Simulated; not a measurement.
## Geometry relaxation of Se

Se (1 atom in the cell), computed with DFT, PBE, PAW with the program's default frozen-core files, scalar-relativistic, no spin polarisation.

The structure was built on a prototype by a generator; it need not be a known phase. Its volume is 0.60 times that of the source entry. It belongs to a series of runs on one base structure; here: simple_hexagonal relaxed under pressure, PAW files. Figures and captions count atoms from 1; the log counts them from 0 in places.

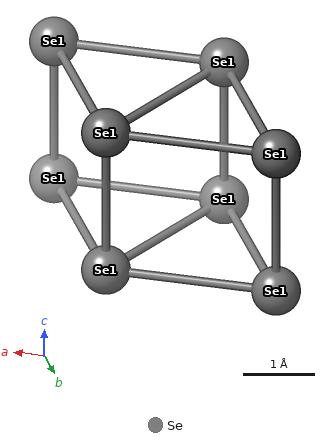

**Figure 1.** The structure as given in the input (ball-and-stick view of the cell of the calculation, seen at an oblique angle; atoms are numbered from 1 in the order of the input). Near neighbours in the crystal (not all of them lie inside the picture): Se has 8 Se at 2.31 to 2.46 Å.

## The input
```yaml
crystal:
  lattice:
    - [2.4615220168, 0.0, 0.0]
    - [-1.2307610084, 2.1317405985, 0.0]
    - [0.0, 0.0, 2.3138306958]
  atoms:
    - { symbol: Se, position: [0.0, 0.0, 0.0] }
kpoints:
  mp_grid: { grid: [18, 18, 16] }
scf:
  occupations: { method: fermi_dirac, width: 0.08 }
hamiltonian:
  xc: pbe
  pseudopotentials: { kind: paw }
output:
  forces: true
  stress: true
  eigenvalues: true
relax:
  f_tol: 0.005
  max_steps: 40
  cell: { p_target: 130.0, stress_tol: 0.065 }
```

Run on 1 thread of Arm Neoverse V1, 24 GiB of memory available, shared host.

Command:
```bash
dft run input.yaml --threads 1 --pin off --max-ram 3584MiB --backend cpu --events-out ev --progress --plain --runs-dir out
```

## What the program printed
```
Engine: dft, aarch64-unknown-linux-gnu
Pseudopotentials: kind: paw
Pseudopotential: Se, paw, valence charge 16, recommended cutoff 420 eV (normal), Se.paw
Functional definition: PBE
  parameter kappa = 0.804
  parameter beta = 0.06672455060314922
  exchange = pbe_x(kappa = kappa, mu = beta*pi^2/3)
  correlation = pbe_c(beta = beta)
Crystal: 1 atoms, lattice volume = 12.141 Å³
Basis set: ecut = 420 eV, 229 PW (Γ), exchange–correlation on 36×36×32 points (8 copies of the dense FFT grid, shifted against one another)
Bands: 12, of which v1, the nominal top of the filled ones, is band 8 counted from 1 (7 counted from 0)
Symmetry: 24 space group operations
Space group: P6/mmm (ITA 191), of the structure as read, at distance tolerance 2.3e-5 Å
k-points: 333 of 5184
Non-local potential: Se, projectors of the file, l = 0: 2, l = 1: 2, l = 2: 3, l = 3: 1
PAW form: soft (Blöchl's): semilocal exchange-correlation on the pseudo side does not see the compensation charge
PAW one-centre angular grid: Se, 590 points (default); XC on 64 Gauss nodes
Initial density: superposition of atomic densities (neutral atoms: chi_scale 0, normalization atom), corrected by the library's trained network
Initial wavefunctions: pseudopotential atomic-orbital guess
Functional: x = pbe(κ = 0.804, μ = 0.2195149727645171), c = pbe(β = 0.06672455060314922)
SCF iter   1: F=—  HF=-5466.031953 eV  |F-HF|=—  |Δ(HF+E_count)|=         —  Δρ=4.74e-3  dr2=2.30e-3  ethr=1.77e-3  ⟨swp⟩=5.7  Hψ=24100  notcnv=0
preconditioner: auto → none  [metal: Δε(μ)=0.025 eV  Ē_g=19.260 eV  σ=0.080 eV  W_gap=0.08  n_scr=2 (ndim 8)  ℏωp=26.1 eV  f_vac=0.000  D(μ)=0.44/eV (n_scr^D=0)  sad-step TF]
SCF iter   2: F=—  HF=-5466.031544 eV  |F-HF|=—  |Δ(HF+E_count)|=   4.09e-4  Δρ=3.16e-3  dr2=1.08e-3  ethr=1.44e-5  ⟨swp⟩=1.2  Hψ=6780  notcnv=0
SCF iter   3: F=—  HF=-5466.031209 eV  |F-HF|=—  |Δ(HF+E_count)|=   3.36e-4  Δρ=4.97e-4  dr2=2.27e-5  ethr=6.75e-6  ⟨swp⟩=2.4  Hψ=6860  notcnv=0
SCF iter   4: F=—  HF=-5466.031147 eV  |F-HF|=—  |Δ(HF+E_count)|=   6.23e-5  Δρ=1.75e-4  dr2=1.32e-6  ethr=1.42e-7  ⟨swp⟩=2.0  Hψ=6594  notcnv=0
SCF iter   5: F=—  HF=-5466.031138 eV  |F-HF|=—  |Δ(HF+E_count)|=   8.39e-6  Δρ=7.12e-5  dr2=4.86e-7  ethr=8.28e-9  ⟨swp⟩=2.2  Hψ=6789  notcnv=0
SCF iter   6: F=—  HF=-5466.031137 eV  |F-HF|=—  |Δ(HF+E_count)|=   1.17e-6  Δρ=2.28e-5  dr2=5.43e-8  ethr=6.25e-10  ⟨swp⟩=3.7  Hψ=17251  notcnv=0
SCF iter   7: F=-5466.031137 eV  HF=-5466.031137 eV  |F-HF|=5.43e-9  |Δ(HF+E_count)|=   1.29e-7  Δρ=3.43e-6  dr2=1.19e-9  ethr=3.39e-10  ⟨swp⟩=5.4  Hψ=19001  notcnv=0
SCF 1 converged in 7 iterations: F = -5466.031137 eV  dr2 = 1.19e-9
  greatest PAW one-centre occupation: 1.000 electrons in one spin orbital (limit 2), on the Se atom at site 0 (counted from 0), in its partial waves of l = 2
relax step   1: F+E_penalty+E_count = -5466.03113682 eV  Δ(F+E_penalty+E_count) = +0.000e0 eV  max|allowed force component| = 0.000e0 eV/Å  Δτ_max = 0.0000 Å  P = +143.540 GPa  Ω = 12.141 Å³  (7 SCF iters, dr2 threshold 1.00e-7 eV, accepted)
Crystal: 1 atoms, lattice volume = 12.684 Å³
Basis set: ecut = 420 eV, 253 PW (Γ), exchange–correlation on 36×36×32 points (8 copies of the dense FFT grid, shifted against one another)
Initial density: handed on by an earlier stage of this run
Initial wavefunctions: those handed on with the density
iter 1 solved again at ethr=3.51e-7 eV; its pass at ethr=3.10e-3 eV (dr2=5.62e-5 eV) is discarded
SCF iter   1: F=—  HF=-5466.484456 eV  |F-HF|=—  |Δ(HF+E_count)|=         —  Δρ=1.00e-3  dr2=5.67e-5  ethr=3.51e-7  ⟨swp⟩=2.7  Hψ=32949  notcnv=0
preconditioner: auto → none  [metal: Δε(μ)=0.005 eV  Ē_g=18.813 eV  σ=0.080 eV  W_gap=0.02  n_scr=2 (ndim 8)  ℏωp=25.5 eV  f_vac=0.000  D(μ)=0.44/eV (n_scr^D=0)]
SCF iter   2: F=—  HF=-5466.484541 eV  |F-HF|=—  |Δ(HF+E_count)|=   8.48e-5  Δρ=5.46e-4  dr2=1.68e-5  ethr=3.51e-7  ⟨swp⟩=2.0  Hψ=6630  notcnv=0
SCF iter   3: F=—  HF=-5466.484585 eV  |F-HF|=—  |Δ(HF+E_count)|=   4.37e-5  Δρ=1.52e-4  dr2=1.22e-6  ethr=1.05e-7  ⟨swp⟩=2.6  Hψ=6494  notcnv=0
SCF iter   4: F=-5466.484591 eV  HF=-5466.484591 eV  |F-HF|=2.47e-8  |Δ(HF+E_count)|=   6.56e-6  Δρ=1.31e-5  dr2=7.33e-9  ethr=6.25e-10  ⟨swp⟩=4.0  Hψ=22510  notcnv=0
SCF 2 converged in 4 iterations: F = -5466.484591 eV  dr2 = 7.33e-9
relax step   2: F+E_penalty+E_count = -5466.48459142 eV  Δ(F+E_penalty+E_count) = -4.535e-1 eV  max|allowed force component| = 0.000e0 eV/Å  Δτ_max = 0.0000 Å  P = +123.073 GPa  Ω = 12.684 Å³  energy of the carried Pulay correction = -1.371e-4 eV  (4 SCF iters, dr2 threshold 1.00e-7 eV, accepted)
Crystal: 1 atoms, lattice volume = 12.505 Å³
iter 1 solved again at ethr=9.95e-8 eV; its pass at ethr=3.10e-3 eV (dr2=1.59e-5 eV) is discarded
SCF iter   1: F=—  HF=-5466.343221 eV  |F-HF|=—  |Δ(HF+E_count)|=         —  Δρ=3.99e-4  dr2=1.49e-5  ethr=9.95e-8  ⟨swp⟩=2.4  Hψ=30377  notcnv=0
preconditioner: auto → none  [metal: Δε(μ)=0.015 eV  Ē_g=18.964 eV  σ=0.080 eV  W_gap=0.05  n_scr=2 (ndim 8)  ℏωp=25.7 eV  f_vac=0.000  D(μ)=0.46/eV (n_scr^D=0)]
SCF iter   2: F=—  HF=-5466.343213 eV  |F-HF|=—  |Δ(HF+E_count)|=   7.68e-6  Δρ=2.01e-4  dr2=2.99e-6  ethr=9.29e-8  ⟨swp⟩=2.0  Hψ=6625  notcnv=0
SCF iter   3: F=—  HF=-5466.343219 eV  |F-HF|=—  |Δ(HF+E_count)|=   5.20e-6  Δρ=5.84e-5  dr2=2.51e-7  ethr=1.87e-8  ⟨swp⟩=2.3  Hψ=5087  notcnv=0
SCF iter   4: F=-5466.343219 eV  HF=-5466.343219 eV  |F-HF|=6.73e-10  |Δ(HF+E_count)|=   6.62e-7  Δρ=5.98e-6  dr2=1.35e-9  ethr=6.25e-10  ⟨swp⟩=5.2  Hψ=19092  notcnv=0
SCF 3 converged in 4 iterations: F = -5466.343219 eV  dr2 = 1.35e-9
relax step   3: F+E_penalty+E_count = -5466.34321935 eV  Δ(F+E_penalty+E_count) = +1.414e-1 eV  max|allowed force component| = 0.000e0 eV/Å  Δτ_max = 0.0000 Å  P = +129.687 GPa  Ω = 12.505 Å³  energy of the carried Pulay correction = -9.253e-5 eV  (4 SCF iters, dr2 threshold 1.00e-7 eV, accepted)
Crystal: 1 atoms, lattice volume = 12.497 Å³
iter 1 solved again at ethr=3.71e-9 eV; its pass at ethr=3.10e-3 eV (dr2=5.94e-7 eV) is discarded
SCF iter   1: F=—  HF=-5466.337097 eV  |F-HF|=—  |Δ(HF+E_count)|=         —  Δρ=9.00e-5  dr2=5.20e-7  ethr=3.71e-9  ⟨swp⟩=2.8  Hψ=30500  notcnv=0
preconditioner: auto → none  [metal: Δε(μ)=0.009 eV  Ē_g=18.963 eV  σ=0.080 eV  W_gap=0.03  n_scr=2 (ndim 8)  ℏωp=25.7 eV  f_vac=0.000  D(μ)=0.46/eV (n_scr^D=0)]
SCF iter   2: F=-5466.337086 eV  HF=-5466.337086 eV  |F-HF|=1.20e-7  |Δ(HF+E_count)|=   1.15e-5  Δρ=4.18e-5  dr2=9.94e-8  ethr=6.25e-10  ⟨swp⟩=2.8  Hψ=15878  notcnv=0
SCF 4 converged in 2 iterations: F = -5466.337086 eV  dr2 = 9.94e-8
relax step   4: F+E_penalty+E_count = -5466.33708604 eV  Δ(F+E_penalty+E_count) = +6.133e-3 eV  max|allowed force component| = 0.000e0 eV/Å  Δτ_max = 0.0000 Å  P = +130.018 GPa  Ω = 12.497 Å³  energy of the carried Pulay correction = -9.065e-5 eV  (2 SCF iters, dr2 threshold 1.00e-7 eV, accepted)
iter 1 solved again at ethr=1.04e-9 eV; its pass at ethr=3.10e-3 eV (dr2=1.66e-7 eV) is discarded
SCF iter   1: F=—  HF=-5466.337590 eV  |F-HF|=—  |Δ(HF+E_count)|=         —  Δρ=5.49e-5  dr2=1.69e-7  ethr=1.04e-9  ⟨swp⟩=2.0  Hψ=29203  notcnv=0
preconditioner: auto → none  [metal: Δε(μ)=0.010 eV  Ē_g=18.963 eV  σ=0.080 eV  W_gap=0.03  n_scr=2 (ndim 8)  ℏωp=25.7 eV  f_vac=0.000  D(μ)=0.46/eV (n_scr^D=0)]
SCF iter   2: F=-5466.337578 eV  HF=-5466.337578 eV  |F-HF|=5.37e-8  |Δ(HF+E_count)|=   1.16e-5  Δρ=2.61e-5  dr2=3.72e-8  ethr=3.59e-10  ⟨swp⟩=3.0  Hψ=14375  notcnv=0
SCF 5 converged in 2 iterations: F = -5466.337578 eV  dr2 = 3.72e-8
relax step   5: F+E_penalty+E_count = -5466.33757820 eV  Δ(F+E_penalty+E_count) = -4.922e-4 eV  max|allowed force component| = 0.000e0 eV/Å  Δτ_max = 0.0000 Å  P = +130.002 GPa  Ω = 12.497 Å³  energy of the carried Pulay correction = -9.082e-5 eV  (2 SCF iters, dr2 threshold 5.75e-8 eV, accepted)
Initial wavefunctions: pseudopotential atomic-orbital guess (no wavefunctions were taken with the density)
iter 1 solved again at ethr=2.73e-8 eV; its pass at ethr=3.10e-3 eV (dr2=4.36e-6 eV) is discarded
SCF iter   1: F=—  HF=-5466.337554 eV  |F-HF|=—  |Δ(HF+E_count)|=         —  Δρ=6.18e-4  dr2=1.03e-6  ethr=2.73e-8  ⟨swp⟩=2.6  Hψ=34392  notcnv=0
SCF iter   2: F=—  HF=-5466.337634 eV  |F-HF|=—  |Δ(HF+E_count)|=   7.99e-5  Δρ=3.09e-4  dr2=2.57e-7  ethr=6.46e-9  ⟨swp⟩=1.0  Hψ=3996  notcnv=0
SCF iter   3: F=—  HF=-5466.337665 eV  |F-HF|=—  |Δ(HF+E_count)|=   3.06e-5  Δρ=1.29e-5  dr2=7.37e-10  ethr=1.61e-9  ⟨swp⟩=1.0  Hψ=3996  notcnv=0
SCF iter   4: F=—  HF=-5466.337665 eV  |F-HF|=—  |Δ(HF+E_count)|=   5.12e-8  Δρ=7.04e-7  dr2=6.50e-12  ethr=1.00e-12  ⟨swp⟩=4.2  Hψ=19664  notcnv=0
SCF iter   5: F=-5466.337665 eV  HF=-5466.337665 eV  |F-HF|=3.64e-12  |Δ(HF+E_count)|=  9.82e-11  Δρ=1.30e-7  dr2=5.14e-13  ethr=1.00e-12  ⟨swp⟩=4.8  Hψ=14754  notcnv=0
SCF 6 converged in 5 iterations: F = -5466.337665 eV  dr2 = 5.14e-13
relax step   6: F+E_penalty+E_count = -5466.33766509 eV  Δ(F+E_penalty+E_count) = -8.689e-5 eV  max|allowed force component| = 0.000e0 eV/Å  Δτ_max = 0.0000 Å  P = +129.996 GPa  Ω = 12.497 Å³  stress off target by 1.40e-2 GPa  SCF on the basis re-selected at this cell (its energy is not comparable with the rows above)  (5 SCF iters)
```

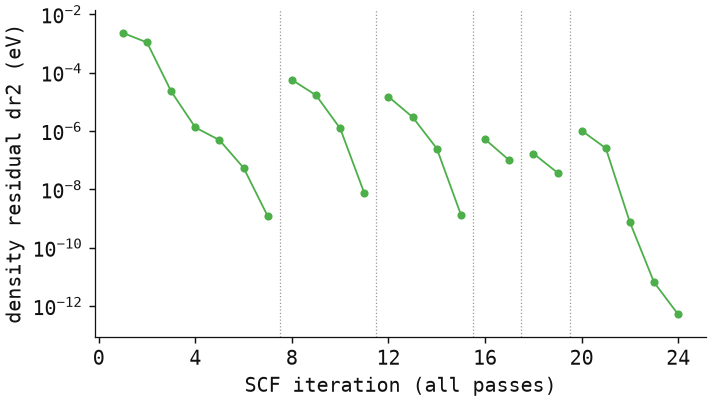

**Figure 2.** Convergence of the self-consistent field: density residual dr2 against the SCF iteration. The dotted lines part the SCF passes of the relaxation: geometry steps, rejected trials and re-solves on a re-selected basis. The 6 passes take 2 to 7 iterations each, 24 in all.

```
basis re-selected at this cell: Δ(F+E_penalty+E_count) = -8.689e-5 eV, ΔP = -0.005 GPa vs the last step (what re-selecting the basis moved, of the pressure what is left beyond the Pulay correction that the steps carried, after the strain that the cell walked since its last selection, with what the two solves' SCF thresholds leave and, on support functions, any second-order correction that the steps lacked; it is no measure of the basis error at this ecutwfc). This SCF's stress stands 1.40e-2 GPa from its target on what of the cell is left free (relax.cell.stress_tol is 6.50e-2 GPa) and its largest allowed force component is 0.00e0 eV/Å (relax.f_tol is 5.00e-3 eV/Å): within both
SCF converged after 5 iterations
Free energy (F): -5466.337665 eV
Harris-Foulkes:  -5466.337665 eV  (|F-HF|=3.64e-12)
Internal energy: -5466.328365 eV  (E = F + TS)
E sigma→0 (E₀):  -5466.333015 eV
Entropy (-TS):   -0.009300 eV (-9.300 meV/atom)
Fermi energy:    22.573051 eV
--- Per-component energies (eV) ---
  E_band       = -193.026493
  E_kinetic    = 130.811151
  E_local      = -1577.120600  (includes V_loc(G=0)·N_el)
  E_nonlocal   = -593.567446
  E_hartree    = 866.860502
  E_xc         = -109.645206
  E_vxc        = -105.431990  (∫ρ·V_xc dr)
  E_paw        = -1911.558706  (= ΣΔE_a)
  E_vpaw       = 218.561933  (= ΣTr[D̂ρ^β])
  E_aug_tail   = -0.000550  (compensation charges beyond the density's cutoff)
  E_ewald      = -2272.107511
  E_smearing   = -0.009300  (= −TS)
  E_closure    = 0.000000  (closes the sum)
  Σ components = -5466.337665   (vs F -5466.337665, Δ=0.00e0)
--- Forces (eV/Å), atoms counted from 1 ---
  atom   1  Se     0.00000000    -0.00000000     0.00000000
  max |Σ_I F_I| component: 8.22e-33 eV/Å
--- Stress (GPa, compression-positive) ---
      130.001658       0.000000       0.000000
        0.000000     130.001658       0.000000
        0.000000       0.000000     129.985978
  P = ⅓ Tr σ = 129.9964 GPa (1299.964 kbar)
--- Band table (eV; the first three rows and the last of 333) ---
  k-point 0: bands = ["-27.4179", "-27.2537", "-27.2537", "-27.2042", "-27.2042", "-0.1624", "25.8307", "27.1968", "27.1968", "29.9661", "35.1211", "35.1211"]
  k-point 1: bands = ["-27.4105", "-27.2534", "-27.2534", "-27.2064", "-27.2064", "-0.0582", "24.2029", "27.2944", "27.2944", "31.5226", "35.2123", "35.2123"]
  k-point 2: bands = ["-27.3895", "-27.2526", "-27.2526", "-27.2127", "-27.2127", "0.2537", "21.5162", "27.5833", "27.5833", "33.7812", "35.4847", "35.4847"]
  k-point 332: bands = ["-27.2968", "-27.2968", "-27.1996", "-27.1996", "-27.1587", "13.5125", "15.0968", "16.6208", "16.6208", "24.5266", "24.5266", "46.4693"]
--- Relaxed structure (5 steps of the walk, 5 accepted, 1 SCFs on fresh bases) ---
  F+E_penalty+E_count = -5466.33766509 eV   max|allowed force component| = 0.000e0 eV/Å   (the final SCF, on the basis selected at the relaxed cell)
  cell:  # Å, volume = 12.4974 Å³
    - [2.4960090747003445, 2.148571236881385e-36, 0.0]
    - [-1.2480045373501722, 2.161607266766989, 0.0]
    - [0.0, 0.0, 2.3163118094599606]
  atoms:
    - { symbol: Se, position: [0.0, 0.0, 0.0] }
```

## Trajectory as extended XYZ (Å, eV, eV/Å), 6 frames, from step=1 to step=6
```
1
Lattice="2.4615 0.0000 0.0000 -1.2308 2.1317 0.0000 0.0000 0.0000 2.3138" Properties=species:S:1:pos:R:3:forces:R:3 step=1 energy=-5466.03114 pressure_GPa=143.54
Se    0.0000    0.0000    0.0000    0.0000   0.0000   0.0000
1
Lattice="2.5066 0.0000 0.0000 -1.2533 2.1708 0.0000 0.0000 0.0000 2.3311" Properties=species:S:1:pos:R:3:forces:R:3 step=2 energy=-5466.48459 pressure_GPa=123.07
Se    0.0000    0.0000    0.0000    0.0000   0.0000   0.0000
1
Lattice="2.4943 0.0000 0.0000 -1.2472 2.1602 0.0000 0.0000 0.0000 2.3207" Properties=species:S:1:pos:R:3:forces:R:3 step=3 energy=-5466.34322 pressure_GPa=129.69
Se    0.0000    0.0000    0.0000    0.0000   0.0000   0.0000
1
Lattice="2.4957 0.0000 0.0000 -1.2478 2.1613 0.0000 0.0000 0.0000 2.3168" Properties=species:S:1:pos:R:3:forces:R:3 step=4 energy=-5466.33709 pressure_GPa=130.02
Se    0.0000    0.0000    0.0000    0.0000   0.0000   0.0000
1
Lattice="2.4960 0.0000 0.0000 -1.2480 2.1616 0.0000 0.0000 0.0000 2.3163" Properties=species:S:1:pos:R:3:forces:R:3 step=5 energy=-5466.33758 pressure_GPa=130.00
Se    0.0000    0.0000    0.0000    0.0000   0.0000   0.0000
1
Lattice="2.4960 0.0000 0.0000 -1.2480 2.1616 0.0000 0.0000 0.0000 2.3163" Properties=species:S:1:pos:R:3:forces:R:3 step=6 energy=-5466.33767 pressure_GPa=130.00
Se    0.0000    0.0000    0.0000    0.0000   0.0000   0.0000
```

## Results in brief

- outcome: converged
- space group (tolerance 0.01 Å): P6/mmm (191)
- electrons treated: 16
- free energy: −5466.3377 eV
- Fermi energy: 22.573 eV
- pressure: 130.00 GPa
- final volume: 12.50 Å³
- largest force (length of the vector) at the end: under 0.001 eV/Å
- final cell: a = 2.496 Å, b = 2.496 Å, c = 2.316 Å, α = 90.00°, β = 90.00°, γ = 120.00°
- wall time: 22 s
- peak memory: 0.34 GiB

## Remarks

The cell was relaxed to the target pressure of the input; what is minimised is then the enthalpy E + pV.
